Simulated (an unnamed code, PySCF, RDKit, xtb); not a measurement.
# Which structure has the formula CH4Al2Si?, part 3 of 3

Task: start from the formula CH4Al2Si, draw up candidate structures, narrow them down in stages, and characterise the one that lies lowest at 400 K.

xtb, the unnamed code and PySCF; isolated molecules. The steps go on from the part before.

## Step 17: Electronic excitations (TD-PBE0/def2-SVPD)

An in-house driver calls PySCF's response routines at TD-PBE0/def2-SVPD; it has no typed input.

The program printed:

```text
coarse grid: 8440 points
cycle   1  E = -813.9986380156  dE =  8.545e-02  |g| = 3.636e-01  |ddm| = 3.204e+00
cycle   2  E = -813.9466747732  dE =  5.196e-02  |g| = 4.855e-01  |ddm| = 1.267e+00
cycle   3  E = -814.0348581223  dE = -8.818e-02  |g| = 1.341e-01  |ddm| = 9.971e-01
cycle   4  E = -814.0442135936  dE = -9.355e-03  |g| = 3.332e-02  |ddm| = 3.056e-01
cycle   5  E = -814.0446345544  dE = -4.210e-04  |g| = 9.955e-03  |ddm| = 6.793e-02
cycle   6  E = -814.0446802204  dE = -4.567e-05  |g| = 3.354e-03  |ddm| = 2.739e-02
cycle   7  E = -814.0446859780  dE = -5.758e-06  |g| = 8.778e-04  |ddm| = 8.934e-03
final grid: 68408 points
cycle   8  E = -814.1532986406  dE = -5.793e-06  |g| = 4.545e-03  |ddm| = 3.170e-02
cycle   9  E = -814.1532937832  dE =  4.857e-06  |g| = 5.859e-03  |ddm| = 1.350e-02
cycle  10  E = -814.1533044491  dE = -1.067e-05  |g| = 8.115e-04  |ddm| = 8.805e-03
cycle  11  E = -814.1533047914  dE = -3.423e-07  |g| = 9.784e-05  |ddm| = 1.731e-03
cycle  12  E = -814.1533047957  dE = -4.287e-09  |g| = 3.901e-05  |ddm| = 2.414e-04
cycle  13  E = -814.1533047964  dE = -7.446e-10  |g| = 3.284e-06  |ddm| = 9.241e-05
converged SCF energy = -814.1533047964

Static polarisability (au): isotropic 132.244, principal 104.713 133.888 158.132

Singlet excitations
state   eV       nm        f      main configurations
  1   1.5098    821.2   0.00236   H->L 1.00
  2   2.9677    417.8   0.00576   H-1->L 0.87, H->L+1 0.11
  3   3.2610    380.2   0.06052   H->L+2 0.91
  4   3.3335    371.9   0.00335   H-2->L 0.47, H->L+3 0.27, H->L+1 0.22
  5   3.7325    332.2   0.05555   H->L+1 0.45, H->L+3 0.25, H-1->L 0.09
  6   4.2926    288.8   0.00026   H->L+4 0.96
  7   4.3750    283.4   0.12193   H-2->L 0.36, H->L+3 0.34, H-1->L+4 0.08
  8   4.4871    276.3   0.00079   H-1->L+1 0.84

Triplet excitations (Tamm-Dancoff, eV): 1.1485 2.3103 2.4135
```

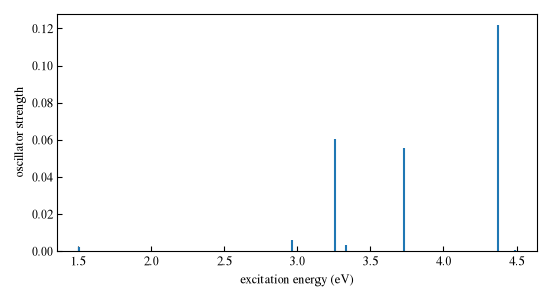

Vertical excitations as sticks.

The roots found:

```csv
excited state,energy (eV),strength
1,1.510,0.0024
2,2.968,0.0058
3,3.261,0.0605
4,3.333,0.0034
5,3.732,0.0556
6,4.293,0.0003
7,4.375,0.1219
8,4.487,0.0008
```

## Step 18: NMR shieldings (GIAO PBE0/pcSseg-1)

An in-house driver calls PySCF's response routines at GIAO PBE0/pcSseg-1; it has no typed input.

The program printed:

```text
coarse grid: 8440 points
cycle   1  E = -814.3167726317  dE =  1.131e-01  |g| = 3.811e-01  |ddm| = 2.741e+00
cycle   2  E = -814.2531173302  dE =  6.366e-02  |g| = 5.274e-01  |ddm| = 1.110e+00
cycle   3  E = -814.3546317029  dE = -1.015e-01  |g| = 1.433e-01  |ddm| = 9.818e-01
cycle   4  E = -814.3641415988  dE = -9.510e-03  |g| = 3.543e-02  |ddm| = 3.022e-01
cycle   5  E = -814.3646173621  dE = -4.758e-04  |g| = 1.014e-02  |ddm| = 6.264e-02
cycle   6  E = -814.3646601061  dE = -4.274e-05  |g| = 4.100e-03  |ddm| = 2.601e-02
cycle   7  E = -814.3646677225  dE = -7.616e-06  |g| = 7.159e-04  |ddm| = 8.589e-03
final grid: 68408 points
cycle   8  E = -814.3855314062  dE = -6.028e-06  |g| = 4.656e-03  |ddm| = 1.017e-02
cycle   9  E = -814.3855264959  dE =  4.910e-06  |g| = 5.898e-03  |ddm| = 1.096e-02
cycle  10  E = -814.3855366370  dE = -1.014e-05  |g| = 1.037e-03  |ddm| = 7.818e-03
cycle  11  E = -814.3855371292  dE = -4.922e-07  |g| = 2.877e-04  |ddm| = 2.271e-03
cycle  12  E = -814.3855371627  dE = -3.345e-08  |g| = 4.688e-05  |ddm| = 4.948e-04
cycle  13  E = -814.3855371634  dE = -7.540e-10  |g| = 1.959e-05  |ddm| = 1.071e-04
converged SCF energy = -814.3855371634

GIAO shielding tensors (ppm)
atom      isotropic    diamagn.    paramagn.     s11        s22        s33       span
  0 C      173.740     253.692     -79.952    151.263    170.680    199.278     48.015
  1 Al     188.580     799.141    -610.560   -111.333     -1.864    678.938    790.271
  2 Al     215.229     796.814    -581.585    -75.773     58.776    662.684    738.458
  3 Si     469.567     879.774    -410.207    209.916    431.544    767.240    557.325
  4 H       30.692      29.647       1.045     26.899     28.209     36.968     10.070
  5 H       31.188      31.388      -0.200     27.718     28.768     37.078      9.361
  6 H       30.509      29.174       1.335     26.575     28.386     36.566      9.991
  7 H       24.579      28.280      -3.700     19.646     19.890     34.201     14.555
```

Isotropic shieldings, averaged over atoms that the bond graph makes equivalent (absolute, not shifts):

```csv
atoms,shielding (ppm)
C1,173.7
Al2,188.6
Al3,215.2
Si4,469.6
"H5, H6, H7",30.80
H8,24.58
```

## Step 19: The cation at the same geometry (PBE0/def2-TZVPD)

The input, input.yaml:

```yaml
crystal:
  periodic: [false, false, false]
  atoms:
    - {symbol: C, position_ang: [0.132310, -1.382428, 0.556915]}
    - {symbol: Al, position_ang: [1.156906, -0.145135, -0.580205]}
    - {symbol: Al, position_ang: [0.708627, 1.813934, -2.461880]}
    - {symbol: Si, position_ang: [2.730098, 1.096119, -1.690366]}
    - {symbol: H, position_ang: [0.551741, -1.410069, 1.584383]}
    - {symbol: H, position_ang: [-0.927610, -1.060355, 0.633290]}
    - {symbol: H, position_ang: [0.149050, -2.414141, 0.148852]}
    - {symbol: H, position_ang: [-0.552524, 2.508184, -3.177237]}
basis:
  gaussian:
    orbitals: def2-TZVPD
magnetization:
  spin_polarized: true
  initial_magnetization: 1
total_charge: 1
hamiltonian:
  xc: {name: PBE0}
```

Started as:

```
dft run input.yaml --threads 1 --pin off --max-ram 2610MiB --events-out events.jsonl --progress --plain --runs-dir runs
```

The program printed, shortened:

```text
Warning: RAYON_NUM_THREADS=1 ignored (pool sized by the plan → 1); use --threads N
[... 2 set-up lines as earlier in the session ...]
[...]
1262 factors; their error is unknown
[...]
mean field -22155.49196538 eV, -814.1993121958 hartree, gradient 2.5e-5 eV, S^2 0.755311; 4 other end points of the search recorded, 0 dependent functions left out
reference -22155.49200404 eV, -814.1993136165 hartree; 25, 24 occupied and 177, 178 virtual orbitals, 1262 factors
Total energy: -22155.49200404 eV, -814.1993136165 hartree
```

It took 14 s on 1 thread of Intel Xeon 6975P-C (Granite Rapids), shared host; peak memory 0.61 GiB.

Difference from the parent: 7.04 eV.

## Step 20: The anion at the same geometry (PBE0/def2-TZVPD)

input.yaml, as its differences from that of step 19:

```diff
@@ -12,9 +12,6 @@
 basis:
-  gaussian:
-    orbitals: def2-TZVPD
-magnetization:
-  spin_polarized: true
-  initial_magnetization: 1
-total_charge: 1
-hamiltonian:
-  xc: {name: PBE0}
+  gaussian: {orbitals: def2-TZVPD}
+total_charge: -1
+magnetization: {spin_polarized: true, initial_magnetization: 1}
+hamiltonian: {xc: {name: PBE0}}
+scf: {lower_state_search: "off"}
```

Started as:

```
dft run input.yaml --threads 1 --pin off --max-ram 2610MiB --events-out events.jsonl --progress --plain --runs-dir runs
```

The program printed, shortened:

```text
Warning: RAYON_NUM_THREADS=1 ignored (pool sized by the plan → 1); use --threads N
[... 2 set-up lines as earlier in the session ...]
[...]
1262 factors; their error is unknown
[...]
mean field -22163.55977560 eV, -814.4957987530 hartree, gradient 8.7e-6 eV, S^2 0.758523; 0 other end points of the search recorded, 0 dependent functions left out
reference -22163.55982812 eV, -814.4958006830 hartree; 26, 25 occupied and 176, 177 virtual orbitals, 1262 factors
Total energy: -22163.55982812 eV, -814.4958006830 hartree
Checks for a lower state left out: stability, starts, cluster_reference, orbital_swaps, neighbouring_geometries, increment
```

Run time: 6.9 s. Hardware: 1 thread of Intel Xeon 6975P-C (Granite Rapids), shared host.

Parent less the species with the added electron: 1.03 eV.

## Step 21: The triplet at the same geometry (PBE0/def2-TZVPD)

input.yaml, as its differences from that of step 20:

```diff
@@ -12,6 +12,8 @@
 basis:
-  gaussian: {orbitals: def2-TZVPD}
-total_charge: -1
-magnetization: {spin_polarized: true, initial_magnetization: 1}
-hamiltonian: {xc: {name: PBE0}}
-scf: {lower_state_search: "off"}
+  gaussian:
+    orbitals: def2-TZVPD
+magnetization:
+  spin_polarized: true
+  initial_magnetization: 2
+hamiltonian:
+  xc: pbe0
```

Started as:

```
dft run input.yaml --threads 1 --pin off --max-ram 2610MiB --events-out events.jsonl --progress --plain --runs-dir runs
```

The program printed, shortened:

```text
Warning: RAYON_NUM_THREADS=1 ignored (pool sized by the plan → 1); use --threads N
[... 2 set-up lines as earlier in the session ...]
[...]
1262 factors; their error is unknown
[...]
mean field -22161.37804720 eV, -814.4156217131 hartree, gradient 3.5e-5 eV, S^2 2.008508; 4 other end points of the search recorded, 0 dependent functions left out
reference -22161.37809506 eV, -814.4156234720 hartree; 26, 24 occupied and 176, 178 virtual orbitals, 1262 factors
Total energy: -22161.37809506 eV, -814.4156234720 hartree
```

Wall time 15 s (1 thread of Intel Xeon 6975P-C (Granite Rapids), shared host); peak memory 0.61 GiB.

It lies 1.16 eV above the singlet.

## Step 22: Stability of the closed-shell solution (PBE0/def2-SVP)

The input, input.py:

```python
from pyscf import gto, dft

molecule = gto.M(
    atom='''
C    0.132310  -1.382428   0.556915
Al   1.156906  -0.145135  -0.580205
Al   0.708627   1.813934  -2.461880
Si   2.730098   1.096119  -1.690366
H    0.551741  -1.410069   1.584383
H   -0.927610  -1.060355   0.633290
H    0.149050  -2.414141   0.148852
H   -0.552524   2.508184  -3.177237
''',
    max_memory=1860,
    basis='def2-svp',
    verbose=3,
)

ks = dft.RKS(molecule, xc='pbe0')
ks = ks.density_fit(auxbasis='def2-universal-jkfit')
ks.grids.level = 3
ks.max_cycle = 100
ks.kernel()
if not ks.converged:
    ks = ks.newton().run(ks.mo_coeff, ks.mo_occ)

e_final = ks.e_tot
print(f'total energy: {e_final:.8f} hartree')
mo_i, mo_e, stable_i, stable_e = ks.stability(internal=True, external=True, return_status=True)
print('stable: internal', stable_i, 'external', stable_e)
```

Started as:

```
OMP_NUM_THREADS=1 python input.py
```

The program printed:

```text
converged SCF energy = -814.146632715106
total energy: -814.14663272 hartree
<class 'pyscf.df.df_jk.DFRKS'> wavefunction is stable in the internal stability analysis
<class 'pyscf.df.df_jk.DFRKS'> wavefunction is stable in the real -> complex stability analysis
<class 'pyscf.df.df_jk.DFRKS'> wavefunction is stable in the RHF/RKS -> UHF/UKS stability analysis
stable: internal True external True
```

## Step 23: Outcome

The summary covers parts 1 to 3.

```
                                                      quantity                                                                                  value
                                        lowest structure found                                                      [CH3][Al]1[AlH][Si]1, singlet, C1
                                                 next finalist                            [CH]1[AlH][Al][SiH2]1 ‡, singlet, 19.5 kcal/mol higher in G
                     share at equilibrium, among the finalists                                                                                100.0 %
                                                        funnel  155 starts, 118 minima at GFN2-xTB, 19 screening runs, 2 rescued, 3 relaxed, 3 ranked
harmonic wavenumbers, lowest and highest (PBE-D3(BJ)/def2-SVP)                                                                       23 and 3074 cm⁻¹
                           rotational constants, same geometry                                                          0.2061, 0.06578, 0.05035 cm⁻¹
                               dipole moment (PBE0/def2-TZVPD)                                                                                 2.13 D
                                 HOMO energy (PBE0/def2-TZVPD)                                                                               -5.40 eV
                                 LUMO energy (PBE0/def2-TZVPD)                                                                               -2.51 eV
                               HOMO–LUMO gap (PBE0/def2-TZVPD)                                                                                2.89 eV
                         lowest excitation (TD-PBE0/def2-SVPD)                                                                    1.51 eV (f = 0.002)
                  strongest of the states computed, same level                                                                    4.38 eV (f = 0.122)
           lowest triplet excitation, same level, Tamm-Dancoff                                                                                1.15 eV
                                    vertical ionisation energy                                                                                7.04 eV
                                    vertical electron affinity                                                                                1.03 eV
                                 vertical triplet less singlet                                                                               +1.16 eV
```

The search ends on `[CH3][Al]1[AlH][Si]1`. The margin of 19.5 kcal/mol over the next finalist is beyond the usual error of the last level; it says nothing of structures that weren't ranked. r2SCAN-D4/def2-SVP, PBE-D3(BJ)/def2-SVP, HF/def2-SVP and MP2/def2-SVP already put its bonding pattern lowest among the structures in one piece. A large T1 diagnostic among the finalists warns that one reference determinant may not suffice. It concerns: the finalist [CH]1[AlH][Al][SiH2]1 ‡ (singlet). 26 minima inside the window were never screened. Lowest found is not proven lowest: the search is finite, and each finalist counts with one conformer. Patterns outside the rules of the enumeration were met only by chance.

‡ marks the bonded skeleton alone, with all bonds drawn single: no Lewis structure was assigned that passes a check against the bond lengths.
